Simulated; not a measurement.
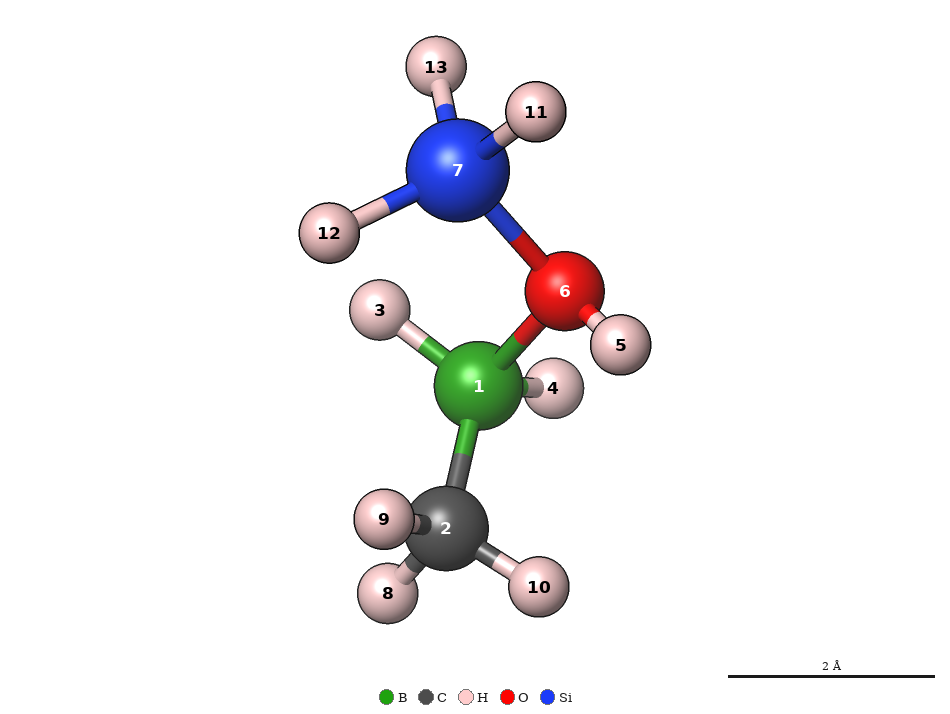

Orthographic view with a scale bar. The geometry was computed by an optimisation with PBE0-D4/def2-TZVP.

Write Cartesian coordinates in Å in the frame of the picture: x to the right, y up, z towards the viewer, origin at the mean of the atomic positions.

```xyz
13
CH9BOSi
B    0.08  -0.36  -0.97
C   -0.24  -1.76  -0.27
H   -0.88   0.38  -1.13
H    0.81  -0.39  -1.93
H    1.47   0.03   0.74
O    0.92   0.56   0.15
Si  -0.12   1.74   0.79
H   -0.80  -2.39  -0.96
H   -0.84  -1.66   0.64
H    0.67  -2.32  -0.02
H    0.64   2.31   1.93
H   -1.37   1.13   1.28
H   -0.33   2.75  -0.26
```

Run time: a run of the PBE0-D4/def2-TZVP calculation behind this (13 atoms in its input) took 74 s (wall time) on 4 threads of Arm Neoverse N1. The host was shared, and the program was a development build.
